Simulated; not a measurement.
# Molecular dynamics of AlHSeO (part 1 of 5)

System: AlHSeO.
Method: RKS CAM-B3LYP/def2-SVP.

It belongs to a series of runs on one base structure; here: dynamics from the highest image of the converged band. Figures and captions count atoms from 1; the log counts them from 0 in places.

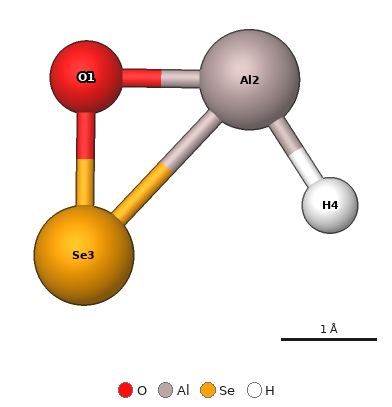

Figure 1. The input geometry (ball-and-stick view, seen on its broad side; atoms are numbered from 1 in the order of the input). Sticks mark near contacts. Bond lengths as drawn: Al–H 1.58 Å, Al–O 1.71 Å, Al–Se 2.54 Å and O–Se 1.88 Å.

## Input
```yaml
crystal:
  periodic: [false, false, false]
  atoms:
    - { symbol: O, position_ang: [-1.071212, -0.799426, -0.082457] }
    - { symbol: Al, position_ang: [-0.516858, 0.793671, -0.390009] }
    - { symbol: Se, position_ang: [0.632436, -1.266465, 0.56492] }
    - { symbol: H, position_ang: [0.955635, 1.272229, -0.092444] }
basis:
  gaussian: { orbitals: def2-SVP }
hamiltonian:
  xc: cam_b3lyp
md:
  timestep: 0.5
  n_steps: 200
  ensemble: nve
  temperature: 100.0
  initial_velocities: maxwell_boltzmann
  seed: 11401
```

Run on 2 threads of Arm Neoverse V2, 24 GiB of memory available, shared host.

Launched with:
```bash
dft run input.yaml --threads 2 --pin off --max-ram 3072MiB --backend cpu --events-out ev --progress --plain --runs-dir out
```

## The program's output
```
Engine: dft, aarch64-unknown-linux-gnu
Functional definition: CAM-B3LYP
  parameter alpha = 0.19
  parameter beta = 0.46
  parameter omega = 0.33/bohr
  parameter ac = 0.81
  exchange = (1 - alpha - beta)*b88_x + beta*b88_x_sr(omega) + alpha*exact_x + beta*exact_x_lr(omega)
  correlation = (1 - ac)*vwn5_c + ac*lyp_c
689 factors; integrals over basis functions are off by at most 3.7e-4 eV
212 factors; integrals over basis functions are off by at most 1.9e-6 eV
mean field evaluation 1: about -73993.2958 eV, gradient 4.9e1 eV
mean field evaluation 2: about -73953.7899 eV, gradient 1.4e2 eV
mean field evaluation 4: about -73998.7937 eV, gradient 5.8e0 eV
mean field evaluation 8: about -73998.9085 eV, gradient 1.8e-1 eV
mean field evaluation 16: about -73998.9087 eV, gradient 6.9e-5 eV
mean field -73998.90874155 eV, -2719.4097379901 hartree, gradient 6.9e-5 eV, S^2 0.000000; 0 other end points of the search recorded, 0 dependent functions left out
the calculation of the forces begins
reference -73998.90884118 eV, -2719.4097416513 hartree; 28, 28 occupied and 41, 41 virtual orbitals, 689 factors
md step     0: t =     0.00 fs  T =   100.0 K  F+E_penalty+E_count = -73998.90874155 eV  E_kin = 0.025852 eV  conserved = -73998.88288955 eV  (33 SCF iters)
these checks for a lower state are left out or cut short: starts, cluster_reference, orbital_swaps, neighbouring_geometries, increment
689 factors; integrals over basis functions are off by at most 3.7e-4 eV
212 factors; integrals over basis functions are off by at most 1.9e-6 eV
mean field -73998.90852615 eV, -2719.4097300743 hartree, gradient 1.3e-5 eV, S^2 0.000000; 0 other end points of the search recorded, 0 dependent functions left out
the calculation of the forces begins
reference -73998.90862582 eV, -2719.4097337370 hartree; 28, 28 occupied and 41, 41 virtual orbitals, 689 factors
md step     1: t =     0.50 fs  T =    99.2 K  F+E_penalty+E_count = -73998.90852615 eV  E_kin = 0.025639 eV  conserved = -73998.88288736 eV  (33 SCF iters)
[... from here on the SCF iterations and repeated set-up lines of each step are left out, up to the last step ...]
md step     2: t =     1.00 fs  T =    96.8 K  F+E_penalty+E_count = -73998.90791086 eV  E_kin = 0.025029 eV  conserved = -73998.88288217 eV  (33 SCF iters)
md step     3: t =     1.50 fs  T =    93.2 K  F+E_penalty+E_count = -73998.90697629 eV  E_kin = 0.024101 eV  conserved = -73998.88287480 eV  (33 SCF iters)
md step     4: t =     2.00 fs  T =    88.9 K  F+E_penalty+E_count = -73998.90583798 eV  E_kin = 0.022972 eV  conserved = -73998.88286628 eV  (33 SCF iters)
md step     5: t =     2.50 fs  T =    84.2 K  F+E_penalty+E_count = -73998.90463034 eV  E_kin = 0.021773 eV  conserved = -73998.88285768 eV  (32 SCF iters)
md step     6: t =     3.00 fs  T =    79.8 K  F+E_penalty+E_count = -73998.90348961 eV  E_kin = 0.020640 eV  conserved = -73998.88285005 eV  (27 SCF iters)
md step     7: t =     3.50 fs  T =    76.2 K  F+E_penalty+E_count = -73998.90253763 eV  E_kin = 0.019693 eV  conserved = -73998.88284422 eV  (27 SCF iters)
md step     8: t =     4.00 fs  T =    73.6 K  F+E_penalty+E_count = -73998.90186821 eV  E_kin = 0.019027 eV  conserved = -73998.88284078 eV  (27 SCF iters)
md step     9: t =     4.50 fs  T =    72.3 K  F+E_penalty+E_count = -73998.90153708 eV  E_kin = 0.018697 eV  conserved = -73998.88284009 eV  (27 SCF iters)
md step    10: t =     5.00 fs  T =    72.4 K  F+E_penalty+E_count = -73998.90155609 eV  E_kin = 0.018714 eV  conserved = -73998.88284221 eV  (27 SCF iters)
md step    11: t =     5.50 fs  T =    73.7 K  F+E_penalty+E_count = -73998.90189214 eV  E_kin = 0.019045 eV  conserved = -73998.88284694 eV  (27 SCF iters)
md step    12: t =     6.00 fs  T =    75.9 K  F+E_penalty+E_count = -73998.90247081 eV  E_kin = 0.019617 eV  conserved = -73998.88285376 eV  (27 SCF iters)
md step    13: t =     6.50 fs  T =    78.6 K  F+E_penalty+E_count = -73998.90318440 eV  E_kin = 0.020322 eV  conserved = -73998.88286192 eV  (31 SCF iters)
md step    14: t =     7.00 fs  T =    81.4 K  F+E_penalty+E_count = -73998.90390402 eV  E_kin = 0.021034 eV  conserved = -73998.88287047 eV  (31 SCF iters)
md step    15: t =     7.50 fs  T =    83.6 K  F+E_penalty+E_count = -73998.90449459 eV  E_kin = 0.021616 eV  conserved = -73998.88287838 eV  (31 SCF iters)
md step    16: t =     8.00 fs  T =    84.9 K  F+E_penalty+E_count = -73998.90483158 eV  E_kin = 0.021947 eV  conserved = -73998.88288463 eV  (31 SCF iters)
md step    17: t =     8.50 fs  T =    84.8 K  F+E_penalty+E_count = -73998.90481763 eV  E_kin = 0.021929 eV  conserved = -73998.88288827 eV  (31 SCF iters)
md step    18: t =     9.00 fs  T =    83.2 K  F+E_penalty+E_count = -73998.90439707 eV  E_kin = 0.021508 eV  conserved = -73998.88288866 eV  (31 SCF iters)
md step    19: t =     9.50 fs  T =    80.0 K  F+E_penalty+E_count = -73998.90356590 eV  E_kin = 0.020680 eV  conserved = -73998.88288544 eV  (31 SCF iters)
md step    20: t =    10.00 fs  T =    75.4 K  F+E_penalty+E_count = -73998.90237577 eV  E_kin = 0.019497 eV  conserved = -73998.88287898 eV  (31 SCF iters)
md step    21: t =    10.50 fs  T =    69.9 K  F+E_penalty+E_count = -73998.90092949 eV  E_kin = 0.018059 eV  conserved = -73998.88287013 eV  (33 SCF iters)
md step    22: t =    11.00 fs  T =    63.9 K  F+E_penalty+E_count = -73998.89936872 eV  E_kin = 0.016509 eV  conserved = -73998.88286022 eV  (31 SCF iters)
md step    23: t =    11.50 fs  T =    58.0 K  F+E_penalty+E_count = -73998.89785397 eV  E_kin = 0.015004 eV  conserved = -73998.88285038 eV  (27 SCF iters)
md step    24: t =    12.00 fs  T =    53.0 K  F+E_penalty+E_count = -73998.89654184 eV  E_kin = 0.013699 eV  conserved = -73998.88284236 eV  (27 SCF iters)
md step    25: t =    12.50 fs  T =    49.2 K  F+E_penalty+E_count = -73998.89555989 eV  E_kin = 0.012722 eV  conserved = -73998.88283745 eV  (26 SCF iters)
md step    26: t =    13.00 fs  T =    47.0 K  F+E_penalty+E_count = -73998.89498630 eV  E_kin = 0.012150 eV  conserved = -73998.88283646 eV  (27 SCF iters)
md step    27: t =    13.50 fs  T =    46.4 K  F+E_penalty+E_count = -73998.89483716 eV  E_kin = 0.011998 eV  conserved = -73998.88283955 eV  (27 SCF iters)
md step    28: t =    14.00 fs  T =    47.3 K  F+E_penalty+E_count = -73998.89506405 eV  E_kin = 0.012218 eV  conserved = -73998.88284618 eV  (27 SCF iters)
md step    29: t =    14.50 fs  T =    49.2 K  F+E_penalty+E_count = -73998.89556246 eV  E_kin = 0.012707 eV  conserved = -73998.88285525 eV  (27 SCF iters)
md step    30: t =    15.00 fs  T =    51.5 K  F+E_penalty+E_count = -73998.89618930 eV  E_kin = 0.013324 eV  conserved = -73998.88286526 eV  (28 SCF iters)
md step    31: t =    15.50 fs  T =    53.8 K  F+E_penalty+E_count = -73998.89678590 eV  E_kin = 0.013911 eV  conserved = -73998.88287447 eV  (29 SCF iters)
md step    32: t =    16.00 fs  T =    55.4 K  F+E_penalty+E_count = -73998.89720329 eV  E_kin = 0.014321 eV  conserved = -73998.88288188 eV  (28 SCF iters)
md step    33: t =    16.50 fs  T =    55.8 K  F+E_penalty+E_count = -73998.89732288 eV  E_kin = 0.014436 eV  conserved = -73998.88288643 eV  (29 SCF iters)
md step    34: t =    17.00 fs  T =    54.9 K  F+E_penalty+E_count = -73998.89707252 eV  E_kin = 0.014185 eV  conserved = -73998.88288744 eV  (28 SCF iters)
md step    35: t =    17.50 fs  T =    52.4 K  F+E_penalty+E_count = -73998.89643466 eV  E_kin = 0.013550 eV  conserved = -73998.88288507 eV  (28 SCF iters)
md step    36: t =    18.00 fs  T =    48.6 K  F+E_penalty+E_count = -73998.89544557 eV  E_kin = 0.012566 eV  conserved = -73998.88287977 eV  (28 SCF iters)
md step    37: t =    18.50 fs  T =    43.8 K  F+E_penalty+E_count = -73998.89418800 eV  E_kin = 0.011316 eV  conserved = -73998.88287238 eV  (28 SCF iters)
md step    38: t =    19.00 fs  T =    38.4 K  F+E_penalty+E_count = -73998.89277834 eV  E_kin = 0.009914 eV  conserved = -73998.88286390 eV  (28 SCF iters)
md step    39: t =    19.50 fs  T =    32.9 K  F+E_penalty+E_count = -73998.89135076 eV  E_kin = 0.008495 eV  conserved = -73998.88285539 eV  (27 SCF iters)
md step    40: t =    20.00 fs  T =    27.8 K  F+E_penalty+E_count = -73998.89004032 eV  E_kin = 0.007192 eV  conserved = -73998.88284784 eV  (27 SCF iters)
md step    41: t =    20.50 fs  T =    23.7 K  F+E_penalty+E_count = -73998.88896715 eV  E_kin = 0.006125 eV  conserved = -73998.88284208 eV  (27 SCF iters)
md step    42: t =    21.00 fs  T =    20.8 K  F+E_penalty+E_count = -73998.88822307 eV  E_kin = 0.005384 eV  conserved = -73998.88283871 eV  (26 SCF iters)
md step    43: t =    21.50 fs  T =    19.4 K  F+E_penalty+E_count = -73998.88786180 eV  E_kin = 0.005024 eV  conserved = -73998.88283809 eV  (25 SCF iters)
md step    44: t =    22.00 fs  T =    19.5 K  F+E_penalty+E_count = -73998.88789336 eV  E_kin = 0.005053 eV  conserved = -73998.88284027 eV  (27 SCF iters)
md step    45: t =    22.50 fs  T =    21.0 K  F+E_penalty+E_count = -73998.88828314 eV  E_kin = 0.005438 eV  conserved = -73998.88284503 eV  (27 SCF iters)
md step    46: t =    23.00 fs  T =    23.6 K  F+E_penalty+E_count = -73998.88895568 eV  E_kin = 0.006104 eV  conserved = -73998.88285186 eV  (34 SCF iters)
md step    47: t =    23.50 fs  T =    26.9 K  F+E_penalty+E_count = -73998.88980289 eV  E_kin = 0.006943 eV  conserved = -73998.88286001 eV  (27 SCF iters)
md step    48: t =    24.00 fs  T =    30.3 K  F+E_penalty+E_count = -73998.89069618 eV  E_kin = 0.007828 eV  conserved = -73998.88286854 eV  (27 SCF iters)
md step    49: t =    24.50 fs  T =    33.4 K  F+E_penalty+E_count = -73998.89150170 eV  E_kin = 0.008625 eV  conserved = -73998.88287639 eV  (27 SCF iters)
md step    50: t =    25.00 fs  T =    35.6 K  F+E_penalty+E_count = -73998.89209718 eV  E_kin = 0.009215 eV  conserved = -73998.88288251 eV  (27 SCF iters)
md step    51: t =    25.50 fs  T =    36.8 K  F+E_penalty+E_count = -73998.89238875 eV  E_kin = 0.009503 eV  conserved = -73998.88288592 eV  (31 SCF iters)
md step    52: t =    26.00 fs  T =    36.5 K  F+E_penalty+E_count = -73998.89232551 eV  E_kin = 0.009440 eV  conserved = -73998.88288597 eV  (31 SCF iters)
md step    53: t =    26.50 fs  T =    34.9 K  F+E_penalty+E_count = -73998.89190940 eV  E_kin = 0.009027 eV  conserved = -73998.88288237 eV  (31 SCF iters)
md step    54: t =    27.00 fs  T =    32.2 K  F+E_penalty+E_count = -73998.89119897 eV  E_kin = 0.008323 eV  conserved = -73998.88287557 eV  (31 SCF iters)
md step    55: t =    27.50 fs  T =    28.8 K  F+E_penalty+E_count = -73998.89030436 eV  E_kin = 0.007438 eV  conserved = -73998.88286651 eV  (27 SCF iters)
md step    56: t =    28.00 fs  T =    25.2 K  F+E_penalty+E_count = -73998.88937365 eV  E_kin = 0.006518 eV  conserved = -73998.88285610 eV  (27 SCF iters)
md step    57: t =    28.50 fs  T =    22.2 K  F+E_penalty+E_count = -73998.88857368 eV  E_kin = 0.005728 eV  conserved = -73998.88284605 eV  (27 SCF iters)
md step    58: t =    29.00 fs  T =    20.2 K  F+E_penalty+E_count = -73998.88806456 eV  E_kin = 0.005227 eV  conserved = -73998.88283795 eV  (28 SCF iters)
md step    59: t =    29.50 fs  T =    19.9 K  F+E_penalty+E_count = -73998.88797493 eV  E_kin = 0.005142 eV  conserved = -73998.88283316 eV  (28 SCF iters)
md step    60: t =    30.00 fs  T =    21.5 K  F+E_penalty+E_count = -73998.88838119 eV  E_kin = 0.005549 eV  conserved = -73998.88283245 eV  (28 SCF iters)
md step    61: t =    30.50 fs  T =    25.0 K  F+E_penalty+E_count = -73998.88929518 eV  E_kin = 0.006459 eV  conserved = -73998.88283595 eV  (28 SCF iters)
md step    62: t =    31.00 fs  T =    30.2 K  F+E_penalty+E_count = -73998.89066271 eV  E_kin = 0.007820 eV  conserved = -73998.88284304 eV  (27 SCF iters)
md step    63: t =    31.50 fs  T =    36.8 K  F+E_penalty+E_count = -73998.89237341 eV  E_kin = 0.009521 eV  conserved = -73998.88285243 eV  (31 SCF iters)
md step    64: t =    32.00 fs  T =    44.2 K  F+E_penalty+E_count = -73998.89427995 eV  E_kin = 0.011417 eV  conserved = -73998.88286253 eV  (31 SCF iters)
md step    65: t =    32.50 fs  T =    51.6 K  F+E_penalty+E_count = -73998.89622285 eV  E_kin = 0.013351 eV  conserved = -73998.88287175 eV  (31 SCF iters)
md step    66: t =    33.00 fs  T =    58.7 K  F+E_penalty+E_count = -73998.89805630 eV  E_kin = 0.015178 eV  conserved = -73998.88287848 eV  (31 SCF iters)
md step    67: t =    33.50 fs  T =    64.9 K  F+E_penalty+E_count = -73998.89967143 eV  E_kin = 0.016789 eV  conserved = -73998.88288206 eV  (32 SCF iters)
md step    68: t =    34.00 fs  T =    70.1 K  F+E_penalty+E_count = -73998.90101123 eV  E_kin = 0.018129 eV  conserved = -73998.88288197 eV  (31 SCF iters)
md step    69: t =    34.50 fs  T =    74.3 K  F+E_penalty+E_count = -73998.90207849 eV  E_kin = 0.019200 eV  conserved = -73998.88287811 eV  (31 SCF iters)
md step    70: t =    35.00 fs  T =    77.6 K  F+E_penalty+E_count = -73998.90293497 eV  E_kin = 0.020064 eV  conserved = -73998.88287107 eV  (34 SCF iters)
md step    71: t =    35.50 fs  T =    80.6 K  F+E_penalty+E_count = -73998.90369265 eV  E_kin = 0.020831 eV  conserved = -73998.88286183 eV  (33 SCF iters)
md step    72: t =    36.00 fs  T =    83.7 K  F+E_penalty+E_count = -73998.90449954 eV  E_kin = 0.021648 eV  conserved = -73998.88285141 eV  (32 SCF iters)
md step    73: t =    36.50 fs  T =    87.7 K  F+E_penalty+E_count = -73998.90552283 eV  E_kin = 0.022682 eV  conserved = -73998.88284092 eV  (34 SCF iters)
md step    74: t =    37.00 fs  T =    93.2 K  F+E_penalty+E_count = -73998.90693113 eV  E_kin = 0.024100 eV  conserved = -73998.88283139 eV  (34 SCF iters)
md step    75: t =    37.50 fs  T =   100.8 K  F+E_penalty+E_count = -73998.90887790 eV  E_kin = 0.026054 eV  conserved = -73998.88282365 eV  (34 SCF iters)
md step    76: t =    38.00 fs  T =   110.9 K  F+E_penalty+E_count = -73998.91148804 eV  E_kin = 0.028670 eV  conserved = -73998.88281826 eV  (34 SCF iters)
md step    77: t =    38.50 fs  T =   123.9 K  F+E_penalty+E_count = -73998.91484839 eV  E_kin = 0.032033 eV  conserved = -73998.88281550 eV  (34 SCF iters)
md step    78: t =    39.00 fs  T =   140.0 K  F+E_penalty+E_count = -73998.91900333 eV  E_kin = 0.036188 eV  conserved = -73998.88281530 eV  (34 SCF iters)
md step    79: t =    39.50 fs  T =   159.1 K  F+E_penalty+E_count = -73998.92395546 eV  E_kin = 0.041138 eV  conserved = -73998.88281728 eV  (36 SCF iters)
md step    80: t =    40.00 fs  T =   181.2 K  F+E_penalty+E_count = -73998.92967196 eV  E_kin = 0.046851 eV  conserved = -73998.88282071 eV  (35 SCF iters)
md step    81: t =    40.50 fs  T =   206.1 K  F+E_penalty+E_count = -73998.93609585 eV  E_kin = 0.053271 eV  conserved = -73998.88282459 eV  (34 SCF iters)
md step    82: t =    41.00 fs  T =   233.4 K  F+E_penalty+E_count = -73998.94316189 eV  E_kin = 0.060334 eV  conserved = -73998.88282774 eV  (33 SCF iters)
md step    83: t =    41.50 fs  T =   263.0 K  F+E_penalty+E_count = -73998.95081559 eV  E_kin = 0.067987 eV  conserved = -73998.88282884 eV  (33 SCF iters)
md step    84: t =    42.00 fs  T =   294.8 K  F+E_penalty+E_count = -73998.95903366 eV  E_kin = 0.076207 eV  conserved = -73998.88282668 eV  (33 SCF iters)
md step    85: t =    42.50 fs  T =   328.9 K  F+E_penalty+E_count = -73998.96784322 eV  E_kin = 0.085023 eV  conserved = -73998.88282014 eV  (35 SCF iters)
md step    86: t =    43.00 fs  T =   365.7 K  F+E_penalty+E_count = -73998.97733796 eV  E_kin = 0.094529 eV  conserved = -73998.88280911 eV  (37 SCF iters)
md step    87: t =    43.50 fs  T =   405.7 K  F+E_penalty+E_count = -73998.98768527 eV  E_kin = 0.104892 eV  conserved = -73998.88279313 eV  (37 SCF iters)
md step    88: t =    44.00 fs  T =   450.1 K  F+E_penalty+E_count = -73998.99912710 eV  E_kin = 0.116354 eV  conserved = -73998.88277320 eV  (37 SCF iters)
md step    89: t =    44.50 fs  T =   499.8 K  F+E_penalty+E_count = -73999.01196748 eV  E_kin = 0.129217 eV  conserved = -73998.88275069 eV  (36 SCF iters)
md step    90: t =    45.00 fs  T =   556.3 K  F+E_penalty+E_count = -73999.02655138 eV  E_kin = 0.143824 eV  conserved = -73998.88272768 eV  (34 SCF iters)
md step    91: t =    45.50 fs  T =   621.0 K  F+E_penalty+E_count = -73999.04323501 eV  E_kin = 0.160529 eV  conserved = -73998.88270626 eV  (36 SCF iters)
md step    92: t =    46.00 fs  T =   695.0 K  F+E_penalty+E_count = -73999.06235394 eV  E_kin = 0.179665 eV  conserved = -73998.88268858 eV  (35 SCF iters)
md step    93: t =    46.50 fs  T =   779.5 K  F+E_penalty+E_count = -73999.08419320 eV  E_kin = 0.201517 eV  conserved = -73998.88267626 eV  (36 SCF iters)
md step    94: t =    47.00 fs  T =   875.4 K  F+E_penalty+E_count = -73999.10896579 eV  E_kin = 0.226296 eV  conserved = -73998.88267008 eV  (36 SCF iters)
md step    95: t =    47.50 fs  T =   983.0 K  F+E_penalty+E_count = -73999.13680329 eV  E_kin = 0.254133 eV  conserved = -73998.88267017 eV  (35 SCF iters)
md step    96: t =    48.00 fs  T =  1102.7 K  F+E_penalty+E_count = -73999.16775875 eV  E_kin = 0.285083 eV  conserved = -73998.88267586 eV  (36 SCF iters)
md step    97: t =    48.50 fs  T =  1234.5 K  F+E_penalty+E_count = -73999.20182047 eV  E_kin = 0.319134 eV  conserved = -73998.88268614 eV  (36 SCF iters)
md step    98: t =    49.00 fs  T =  1378.0 K  F+E_penalty+E_count = -73999.23893066 eV  E_kin = 0.356231 eV  conserved = -73998.88270008 eV  (36 SCF iters)
md step    99: t =    49.50 fs  T =  1532.9 K  F+E_penalty+E_count = -73999.27900281 eV  E_kin = 0.396286 eV  conserved = -73998.88271676 eV  (35 SCF iters)
md step   100: t =    50.00 fs  T =  1698.9 K  F+E_penalty+E_count = -73999.32193413 eV  E_kin = 0.439197 eV  conserved = -73998.88273691 eV  (35 SCF iters)
md step   101: t =    50.50 fs  T =  1875.5 K  F+E_penalty+E_count = -73999.36760473 eV  E_kin = 0.484844 eV  conserved = -73998.88276089 eV  (35 SCF iters)
md step   102: t =    51.00 fs  T =  2062.0 K  F+E_penalty+E_count = -73999.41587028 eV  E_kin = 0.533081 eV  conserved = -73998.88278935 eV  (34 SCF iters)
md step   103: t =    51.50 fs  T =  2257.9 K  F+E_penalty+E_count = -73999.46654788 eV  E_kin = 0.583725 eV  conserved = -73998.88282288 eV  (34 SCF iters)
md step   104: t =    52.00 fs  T =  2462.2 K  F+E_penalty+E_count = -73999.51940180 eV  E_kin = 0.636540 eV  conserved = -73998.88286160 eV  (33 SCF iters)
md step   105: t =    52.50 fs  T =  2673.8 K  F+E_penalty+E_count = -73999.57413460 eV  E_kin = 0.691229 eV  conserved = -73998.88290514 eV  (33 SCF iters)
md step   106: t =    53.00 fs  T =  2891.2 K  F+E_penalty+E_count = -73999.63038652 eV  E_kin = 0.747434 eV  conserved = -73998.88295224 eV  (33 SCF iters)
md step   107: t =    53.50 fs  T =  3112.9 K  F+E_penalty+E_count = -73999.68774425 eV  E_kin = 0.804743 eV  conserved = -73998.88300129 eV  (33 SCF iters)
md step   108: t =    54.00 fs  T =  3337.1 K  F+E_penalty+E_count = -73999.74575450 eV  E_kin = 0.862703 eV  conserved = -73998.88305114 eV  (33 SCF iters)
md step   109: t =    54.50 fs  T =  3562.0 K  F+E_penalty+E_count = -73999.80393727 eV  E_kin = 0.920837 eV  conserved = -73998.88310071 eV  (33 SCF iters)
md step   110: t =    55.00 fs  T =  3785.6 K  F+E_penalty+E_count = -73999.86179867 eV  E_kin = 0.978650 eV  conserved = -73998.88314884 eV  (30 SCF iters)
md step   111: t =    55.50 fs  T =  4006.1 K  F+E_penalty+E_count = -73999.91884285 eV  E_kin = 1.035648 eV  conserved = -73998.88319525 eV  (32 SCF iters)
md step   112: t =    56.00 fs  T =  4221.5 K  F+E_penalty+E_count = -73999.97457807 eV  E_kin = 1.091339 eV  conserved = -73998.88323950 eV  (32 SCF iters)
md step   113: t =    56.50 fs  T =  4430.0 K  F+E_penalty+E_count = -74000.02852196 eV  E_kin = 1.145240 eV  conserved = -73998.88328148 eV  (31 SCF iters)
md step   114: t =    57.00 fs  T =  4629.8 K  F+E_penalty+E_count = -74000.08020490 eV  E_kin = 1.196884 eV  conserved = -73998.88332063 eV  (31 SCF iters)
md step   115: t =    57.50 fs  T =  4819.0 K  F+E_penalty+E_count = -74000.12917362 eV  E_kin = 1.245816 eV  conserved = -73998.88335747 eV  (31 SCF iters)
```

The CAM-B3LYP/def2-SVP dynamics run behind this (4 atoms in its input) needed 3.3 min of wall time on 2 threads of Arm Neoverse V2. The machine was shared, and the program was a development build.
